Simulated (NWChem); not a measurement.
**Run report: O$_{2}$ (charge −1), single-point calculation (part 2 of 2)**

The same run, continued: O$_{2}$ (superoxide), charge −1, multiplicity 2; LCCSD/x2c-SVPall, UHF, DKH3 (NWChem 7.3.0). The geometry comes from this level: GFN2-xTB.

Geometry of the input (Å):
```
O  0.0000  0.0000  0.0000
O  0.0000  0.0000  1.3415
```

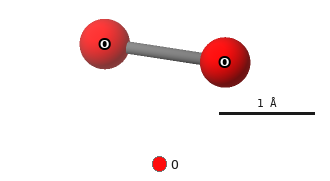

The structure as given in the input (ball-and-stick view, seen at a tilt).

**The program's output, continued**
```
 Vector   15  Occ=0.000000D+00  E= 1.552754D+00
              MO Center= -1.7D-14, -2.8D-14,  6.7D-01, r^2= 1.9D+00
   Bfn.  Coefficient  Atom+Function         Bfn.  Coefficient  Atom+Function
  ----- ------------  ---------------      ----- ------------  ---------------
     8      0.832262  1 O  py                22     -0.832262  2 O  py
     5     -0.558951  1 O  py                19      0.558951  2 O  py
     7      0.516240  1 O  px                21     -0.516240  2 O  px
     4     -0.346709  1 O  px                18      0.346709  2 O  px

 Vector   16  Occ=0.000000D+00  E= 1.587549D+00
              MO Center= -3.1D-13,  1.9D-13,  6.7D-01, r^2= 1.9D+00
   Bfn.  Coefficient  Atom+Function         Bfn.  Coefficient  Atom+Function
  ----- ------------  ---------------      ----- ------------  ---------------
     7      0.827273  1 O  px                21     -0.827273  2 O  px
     4     -0.565009  1 O  px                18      0.565009  2 O  px
     8     -0.513145  1 O  py                22      0.513145  2 O  py
     5      0.350467  1 O  py                19     -0.350467  2 O  py

 Vector   17  Occ=0.000000D+00  E= 1.647595D+00
              MO Center=  1.7D-14, -2.9D-15,  6.7D-01, r^2= 1.5D+00
   Bfn.  Coefficient  Atom+Function         Bfn.  Coefficient  Atom+Function
  ----- ------------  ---------------      ----- ------------  ---------------
     9      0.733671  1 O  pz                23     -0.733671  2 O  pz
     6     -0.625150  1 O  pz                20      0.625150  2 O  pz
     2     -0.380198  1 O  s                 16     -0.380198  2 O  s
    12     -0.152407  1 O  d  0              26     -0.152407  2 O  d  0

 Vector   18  Occ=0.000000D+00  E= 1.786621D+00
              MO Center=  2.0D-13, -9.8D-14,  6.7D-01, r^2= 1.7D+00
   Bfn.  Coefficient  Atom+Function         Bfn.  Coefficient  Atom+Function
  ----- ------------  ---------------      ----- ------------  ---------------
     3      3.142377  1 O  s                 17     -3.142377  2 O  s
     9      1.900219  1 O  pz                23      1.900219  2 O  pz
     2     -1.249113  1 O  s                 16      1.249113  2 O  s
     6     -0.319932  1 O  pz                20     -0.319932  2 O  pz
     1      0.181708  1 O  s                 15     -0.181708  2 O  s

 Vector   19  Occ=0.000000D+00  E= 2.887499D+00
              MO Center= -8.7D-16, -2.1D-16,  6.7D-01, r^2= 8.6D-01
   Bfn.  Coefficient  Atom+Function         Bfn.  Coefficient  Atom+Function
  ----- ------------  ---------------      ----- ------------  ---------------
    11      0.565074  1 O  d -1              25     -0.565074  2 O  d -1
    13     -0.350507  1 O  d  1              27      0.350507  2 O  d  1

                     UHF Final Beta Molecular Orbital Analysis
                     -----------------------------------------

 Vector    2  Occ=1.000000D+00  E=-2.025025D+01
              MO Center= -5.2D-17, -2.0D-17,  6.7D-01, r^2= 4.6D-01
   Bfn.  Coefficient  Atom+Function         Bfn.  Coefficient  Atom+Function
  ----- ------------  ---------------      ----- ------------  ---------------
     1      0.700721  1 O  s                 15     -0.700721  2 O  s

 Vector    3  Occ=1.000000D+00  E=-1.051517D+00
              MO Center=  3.5D-16, -1.2D-15,  6.7D-01, r^2= 6.3D-01
   Bfn.  Coefficient  Atom+Function         Bfn.  Coefficient  Atom+Function
  ----- ------------  ---------------      ----- ------------  ---------------
     2      0.391566  1 O  s                 16      0.391566  2 O  s
     3      0.255145  1 O  s                 17      0.255145  2 O  s
     1     -0.200554  1 O  s                 15     -0.200554  2 O  s

 Vector    4  Occ=1.000000D+00  E=-6.428588D-01
              MO Center=  6.5D-15, -3.9D-15,  6.7D-01, r^2= 1.2D+00
   Bfn.  Coefficient  Atom+Function         Bfn.  Coefficient  Atom+Function
  ----- ------------  ---------------      ----- ------------  ---------------
     2      0.422191  1 O  s                 16     -0.422191  2 O  s
     3      0.393042  1 O  s                 17     -0.393042  2 O  s
     1     -0.211499  1 O  s                 15      0.211499  2 O  s

 Vector    5  Occ=1.000000D+00  E=-2.741817D-01
              MO Center=  2.3D-14, -1.3D-14,  6.7D-01, r^2= 9.9D-01
   Bfn.  Coefficient  Atom+Function         Bfn.  Coefficient  Atom+Function
  ----- ------------  ---------------      ----- ------------  ---------------
     4      0.363602  1 O  px                18      0.363602  2 O  px
     7      0.269487  1 O  px                21      0.269487  2 O  px
     5     -0.225537  1 O  py                19     -0.225537  2 O  py
     8     -0.167159  1 O  py                22     -0.167159  2 O  py

 Vector    6  Occ=1.000000D+00  E=-2.461084D-01
              MO Center= -2.4D-14,  1.4D-14,  6.7D-01, r^2= 1.3D+00
   Bfn.  Coefficient  Atom+Function         Bfn.  Coefficient  Atom+Function
  ----- ------------  ---------------      ----- ------------  ---------------
     6      0.430583  1 O  pz                20     -0.430583  2 O  pz
     9      0.294179  1 O  pz                23     -0.294179  2 O  pz
     3     -0.225683  1 O  s                 17     -0.225683  2 O  s

 Vector    7  Occ=1.000000D+00  E=-1.095057D-01
              MO Center=  2.3D-15,  3.4D-15,  6.7D-01, r^2= 1.1D+00
   Bfn.  Coefficient  Atom+Function         Bfn.  Coefficient  Atom+Function
  ----- ------------  ---------------      ----- ------------  ---------------
     5      0.315695  1 O  py                19      0.315695  2 O  py
     8      0.308901  1 O  py                22      0.308901  2 O  py
     4      0.195821  1 O  px                18      0.195821  2 O  px
     7      0.191607  1 O  px                21      0.191607  2 O  px

 Vector    8  Occ=1.000000D+00  E=-4.880947D-02
              MO Center= -2.6D-15,  1.2D-15,  6.7D-01, r^2= 1.1D+00
   Bfn.  Coefficient  Atom+Function         Bfn.  Coefficient  Atom+Function
  ----- ------------  ---------------      ----- ------------  ---------------
     4      0.409315  1 O  px                18     -0.409315  2 O  px
     7      0.369941  1 O  px                21     -0.369941  2 O  px
     5     -0.253892  1 O  py                19      0.253892  2 O  py
     8     -0.229469  1 O  py                22      0.229469  2 O  py

 Vector    9  Occ=0.000000D+00  E= 4.660112D-01
              MO Center= -2.2D-15, -5.5D-15,  6.7D-01, r^2= 1.3D+00
   Bfn.  Coefficient  Atom+Function         Bfn.  Coefficient  Atom+Function
  ----- ------------  ---------------      ----- ------------  ---------------
     8      0.453420  1 O  py                22     -0.453420  2 O  py
     5      0.347896  1 O  py                19     -0.347896  2 O  py
     7      0.281250  1 O  px                21     -0.281250  2 O  px
     4      0.215795  1 O  px                18     -0.215795  2 O  px

 Vector   10  Occ=0.000000D+00  E= 7.572967D-01
              MO Center=  6.4D-15, -2.5D-15,  6.7D-01, r^2= 1.4D+00
   Bfn.  Coefficient  Atom+Function         Bfn.  Coefficient  Atom+Function
  ----- ------------  ---------------      ----- ------------  ---------------
     9      1.023735  1 O  pz                23      1.023735  2 O  pz
     3      0.842178  1 O  s                 17     -0.842178  2 O  s
     6      0.413373  1 O  pz                20      0.413373  2 O  pz
     2      0.256299  1 O  s                 16     -0.256299  2 O  s

 Vector   11  Occ=0.000000D+00  E= 1.373513D+00
              MO Center=  4.4D-14, -2.8D-14,  6.7D-01, r^2= 1.9D+00
   Bfn.  Coefficient  Atom+Function         Bfn.  Coefficient  Atom+Function
  ----- ------------  ---------------      ----- ------------  ---------------
     2      1.118088  1 O  s                 16      1.118088  2 O  s
     3     -0.989944  1 O  s                 17     -0.989944  2 O  s
     1     -0.222261  1 O  s                 15     -0.222261  2 O  s
     6     -0.194823  1 O  pz                 9      0.195024  1 O  pz
    20      0.194823  2 O  pz                23     -0.195024  2 O  pz

 Vector   12  Occ=0.000000D+00  E= 1.473510D+00
              MO Center=  9.8D-14, -5.9D-14,  6.7D-01, r^2= 2.1D+00
   Bfn.  Coefficient  Atom+Function         Bfn.  Coefficient  Atom+Function
  ----- ------------  ---------------      ----- ------------  ---------------
     9      0.837043  1 O  pz                23      0.837043  2 O  pz
     6     -0.632484  1 O  pz                20     -0.632484  2 O  pz
     2      0.553240  1 O  s                 16     -0.553240  2 O  s
     3     -0.154885  1 O  s                 17      0.154885  2 O  s

 Vector   13  Occ=0.000000D+00  E= 1.507741D+00
              MO Center= -3.6D-14,  2.2D-14,  6.7D-01, r^2= 1.4D+00
   Bfn.  Coefficient  Atom+Function         Bfn.  Coefficient  Atom+Function
  ----- ------------  ---------------      ----- ------------  ---------------
     4      0.592451  1 O  px                18      0.592451  2 O  px
     7     -0.526949  1 O  px                21     -0.526949  2 O  px
     5     -0.367489  1 O  py                19     -0.367489  2 O  py
     8      0.326859  1 O  py                22      0.326859  2 O  py

 Vector   14  Occ=0.000000D+00  E= 1.579233D+00
              MO Center= -6.6D-15, -1.0D-14,  6.7D-01, r^2= 1.4D+00
   Bfn.  Coefficient  Atom+Function         Bfn.  Coefficient  Atom+Function
  ----- ------------  ---------------      ----- ------------  ---------------
     5      0.618587  1 O  py                19      0.618587  2 O  py
     8     -0.505021  1 O  py                22     -0.505021  2 O  py
     4      0.383701  1 O  px                18      0.383701  2 O  px
     7     -0.313257  1 O  px                21     -0.313257  2 O  px

 Vector   15  Occ=0.000000D+00  E= 1.601177D+00
              MO Center= -2.8D-13,  1.7D-13,  6.7D-01, r^2= 1.8D+00
   Bfn.  Coefficient  Atom+Function         Bfn.  Coefficient  Atom+Function
  ----- ------------  ---------------      ----- ------------  ---------------
     7      0.822539  1 O  px                21     -0.822539  2 O  px
     4     -0.570463  1 O  px                18      0.570463  2 O  px
     8     -0.510209  1 O  py                22      0.510209  2 O  py
     5      0.353850  1 O  py                19     -0.353850  2 O  py

 Vector   16  Occ=0.000000D+00  E= 1.652661D+00
              MO Center= -3.6D-15,  1.7D-14,  6.7D-01, r^2= 1.5D+00
   Bfn.  Coefficient  Atom+Function         Bfn.  Coefficient  Atom+Function
  ----- ------------  ---------------      ----- ------------  ---------------
     9      0.734887  1 O  pz                23     -0.734887  2 O  pz
     6     -0.632527  1 O  pz                20      0.632527  2 O  pz
     2     -0.361851  1 O  s                 16     -0.361851  2 O  s
    12     -0.151178  1 O  d  0              26     -0.151178  2 O  d  0

 Vector   17  Occ=0.000000D+00  E= 1.670606D+00
              MO Center= -7.6D-15, -1.2D-14,  6.7D-01, r^2= 1.7D+00
   Bfn.  Coefficient  Atom+Function         Bfn.  Coefficient  Atom+Function
  ----- ------------  ---------------      ----- ------------  ---------------
     8      0.780102  1 O  py                22     -0.780102  2 O  py
     5     -0.609926  1 O  py                19      0.609926  2 O  py
     7      0.483886  1 O  px                21     -0.483886  2 O  px
     4     -0.378328  1 O  px                18      0.378328  2 O  px

 Vector   18  Occ=0.000000D+00  E= 1.806956D+00
              MO Center=  1.8D-13, -9.2D-14,  6.7D-01, r^2= 1.7D+00
   Bfn.  Coefficient  Atom+Function         Bfn.  Coefficient  Atom+Function
  ----- ------------  ---------------      ----- ------------  ---------------
     3      3.131843  1 O  s                 17     -3.131843  2 O  s
     9      1.872916  1 O  pz                23      1.872916  2 O  pz
     2     -1.263239  1 O  s                 16      1.263239  2 O  s
     6     -0.315176  1 O  pz                20     -0.315176  2 O  pz
     1      0.185697  1 O  s                 15     -0.185697  2 O  s

 Vector   19  Occ=0.000000D+00  E= 2.928977D+00
              MO Center=  1.9D-15, -1.3D-15,  6.7D-01, r^2= 8.7D-01
   Bfn.  Coefficient  Atom+Function         Bfn.  Coefficient  Atom+Function
  ----- ------------  ---------------      ----- ------------  ---------------
    13      0.565016  1 O  d  1              27     -0.565016  2 O  d  1
    11      0.350471  1 O  d -1              25     -0.350471  2 O  d -1

 center of mass
 --------------
 x =   0.00000000 y =   0.00000000 z =   1.26751481

 moments of inertia (a.u.)
 ------------------
          51.394646235352           0.000000000000           0.000000000000
           0.000000000000          51.394646235352           0.000000000000
           0.000000000000           0.000000000000           0.000000000000

  Mulliken analysis of the total density
  --------------------------------------

    Atom       Charge   Shell Charges
 -----------   ------   -------------------------------------------------------
    1 O    8     8.50   1.99  1.08  0.84  2.69  1.88  0.02
    2 O    8     8.50   1.99  1.08  0.84  2.69  1.88  0.02

  Mulliken analysis of the alpha density
  --------------------------------------

    Atom       Charge   Shell Charges
 -----------   ------   -------------------------------------------------------
    1 O    8     4.50   1.00  0.56  0.41  1.54  0.98  0.01
    2 O    8     4.50   1.00  0.56  0.41  1.54  0.98  0.01

   Mulliken analysis of the beta density
   -------------------------------------

    Atom       Charge   Shell Charges
 -----------   ------   -------------------------------------------------------
    1 O    8     4.00   1.00  0.52  0.43  1.14  0.90  0.01
    2 O    8     4.00   1.00  0.52  0.43  1.14  0.90  0.01

   Mulliken analysis of the spin density
   -------------------------------------

    Atom       Charge   Shell Charges
 -----------   ------   -------------------------------------------------------
    1 O    8     0.50  -0.00  0.03 -0.02  0.40  0.08 -0.00
    2 O    8     0.50  -0.00  0.03 -0.02  0.40  0.08 -0.00

       Multipole analysis of the density wrt the origin
       ------------------------------------------------

     L   x y z        total         alpha         beta         nuclear
     -   - - -        -----         -----         ----         -------
     0   0 0 0     -1.000000     -9.000000     -8.000000     16.000000

     1   1 0 0      0.000000      0.000000     -0.000000      0.000000
     1   0 1 0     -0.000000     -0.000000     -0.000000      0.000000
     1   0 0 1     -1.267515    -11.407633    -10.140118     20.280237

     2   2 0 0     -9.016688     -4.677906     -4.338782      0.000000
     2   1 1 0      0.311319      0.009098      0.302221      0.000000
     2   1 0 1      0.000000      0.000000      0.000000      0.000000
     2   0 2 0     -8.707898     -4.668882     -4.039016      0.000000
     2   0 1 1     -0.000000     -0.000000     -0.000000      0.000000
     2   0 0 2    -12.678232    -33.877924    -30.211309     51.411001

                   NWChem Extensible Many-Electron Theory Module
                   ---------------------------------------------

              ======================================================
                   This portion of the program was automatically
                  generated by a Tensor Contraction Engine (TCE).
                  The development of this portion of the program
                 and TCE was supported by US Department of Energy,
                Office of Science, Office of Basic Energy Science.
                      TCE is a product of Battelle and PNNL.
              ======================================================

                                     O2 lccsd

            General Information
            -------------------
      Number of processors :     1
         Wavefunction type : Unrestricted Hartree-Fock
          No. of electrons :    17
           Alpha electrons :     9
            Beta electrons :     8
           No. of orbitals :    56
            Alpha orbitals :    28
             Beta orbitals :    28
        Alpha frozen cores :     0
         Beta frozen cores :     0
     Alpha frozen virtuals :     0
      Beta frozen virtuals :     0
         Spin multiplicity : doublet
    Number of AO functions :    28
       Number of AO shells :    12
        Use of symmetry is : off
      Symmetry adaption is : off
         Schwarz screening : 0.10D-09

          Correlation Information
          -----------------------
          Calculation type : Linearized coupled-cluster singles & doubles
   Perturbative correction : none
            Max iterations :      100
        Residual threshold : 0.10D-06
     T(0) DIIS level shift : 0.00D+00
     L(0) DIIS level shift : 0.00D+00
     T(1) DIIS level shift : 0.00D+00
     L(1) DIIS level shift : 0.00D+00
     T(R) DIIS level shift : 0.00D+00
     T(I) DIIS level shift : 0.00D+00
   CC-T/L Amplitude update :  5-th order DIIS
                I/O scheme : Global Array Library
        L-threshold :  0.10D-06
        EOM-threshold :  0.10D-06
 no EOMCCSD initial starts read in
 TCE RESTART OPTIONS
 READ_INT:   F
 WRITE_INT:  F
 READ_TA:    F
 WRITE_TA:   F
 READ_XA:    F
 WRITE_XA:   F
 READ_IN3:   F
 WRITE_IN3:  F
 SLICE:      F
 D4D5:       F
 quantumc:   F
 qrotation:  F
 pwtce:      F
 qducc:      F
 nacto:                         0
 nrotv:                         0
 nrot:                          0

            Memory Information
            ------------------
          Available GA space size is     144177632 doubles
          Available MA space size is     144176692 doubles

 Maximum block size        32 doubles

 tile_dim =     20

 Block   Spin    Irrep     Size     Offset   Alpha
 -------------------------------------------------
   1    alpha     a      9 doubles       0       1
   2    beta      a      8 doubles       9       2
   3    alpha     a     19 doubles      17       3
   4    beta      a     20 doubles      36       4

 Global array virtual files algorithm will be used

 Parallel file system coherency ......... OK

 Fock matrix recomputed
 1-e file size   =             1568
 1-e file name   = ./job.f1

 tce_ao2e: fast2e=1
 half-transformed integrals in memory

 2-e (intermediate) file size =         1584464
 2-e (intermediate) file name = ./job.v2i

 tce_mo2e: fast2e=1
 2-e integrals stored in memory

 2-e file size   =          1379801
 2-e file name   = ./job.v2
 T1-number-of-tasks                    2

 t1 file size   =              331
 t1 file name   = ./job.t1
 t1 file handle =       -998
 T2-number-of-boxes                    3

 t2 file size   =            82201
 t2 file name   = ./job.t2
 t2 file handle =       -995

 LCCSD iterations
 --------------------------------------------------------
 Iter          Residuum       Correlation     Cpu    Wall
 --------------------------------------------------------
    1   0.1852343916610  -0.3622679945135     0.0     0.0
    2   0.0630360130254  -0.3610160094382     0.0     0.0
    3   0.0236246724979  -0.3738934305896     0.0     0.0
    4   0.0125743401178  -0.3752257150048     0.0     0.0
    5   0.0067093989051  -0.3766803398165     0.0     0.0
 MICROCYCLE DIIS UPDATE:                    5                    5
    6   0.0020470985144  -0.3774968086486     0.0     0.0
    7   0.0011968212623  -0.3776569010055     0.0     0.0
    8   0.0007805856734  -0.3776688162300     0.0     0.0
    9   0.0005223331191  -0.3776789153437     0.0     0.0
   10   0.0003507661134  -0.3776858861566     0.0     0.0
 MICROCYCLE DIIS UPDATE:                   10                    5
   11   0.0000326227064  -0.3777016910877     0.0     0.0
   12   0.0000167667127  -0.3777007818856     0.0     0.0
   13   0.0000106033644  -0.3777016893376     0.0     0.0
   14   0.0000070036391  -0.3777016882379     0.0     0.0
   15   0.0000046976275  -0.3777017498855     0.0     0.0
 MICROCYCLE DIIS UPDATE:                   15                    5
   16   0.0000006551013  -0.3777017306509     0.0     0.0
   17   0.0000003485927  -0.3777017756141     0.0     0.0
   18   0.0000002003782  -0.3777017836979     0.0     0.0
   19   0.0000001280016  -0.3777017859671     0.0     0.0
   20   0.0000000824813  -0.3777017881947     0.0     0.0
 --------------------------------------------------------
 Iterations converged
 LCCSD correlation energy / hartree =        -0.377701788194727
 LCCSD total energy / hartree       =      -149.917447825856158

 Singles contributions

 Doubles contributions
    10a   (alpha)     9a   (beta ) ---     7a   (alpha)     7a   (beta )       -0.1022879307

 Task  times  cpu:        3.1s     wall:        3.1s
 Total times  cpu:        3.2s     wall:        3.2s
```

Timing: the NWChem run behind this (2 atoms in its input) took 3.9 s on one thread of Intel Xeon Platinum 8581C (Emerald Rapids). The command was `nwchem job.nw > job.out`. The host was shared, so the time is rough.
